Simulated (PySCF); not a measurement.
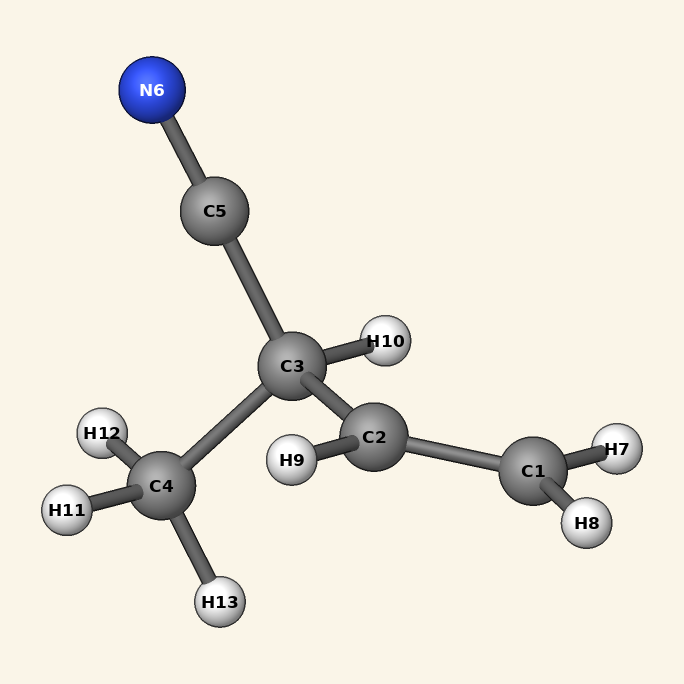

The questions are on isotropic NMR shieldings of the C atoms. The computed structure is the end point of a GFN2-xTB optimisation. No frequency run is at hand to confirm it as a minimum. Level of theory: GIAO PBE0/pcSseg-1 NMR shielding, non-relativistic, gas phase (PySCF 2.14.0).

Q: Which C atom is the most shielded (lowest chemical shift)?

A: C4 (164.2 ppm).

Q: Which C atom is the least shielded (highest chemical shift)?

A: C2 (41.2 ppm).

Q: How wide is the range of C shifts?

A: 123.0 ppm.

List the isotropic NMR shieldings of the C atoms.

```
atom  σ (ppm)
  C1     62.1
  C2     41.2
  C3    154.5
  C4    164.2
  C5     61.8
```

The PBE0/pcSseg-1 NMR shielding run behind this (13 atoms in its input) took 11 s of wall time on one thread (processor not recorded).
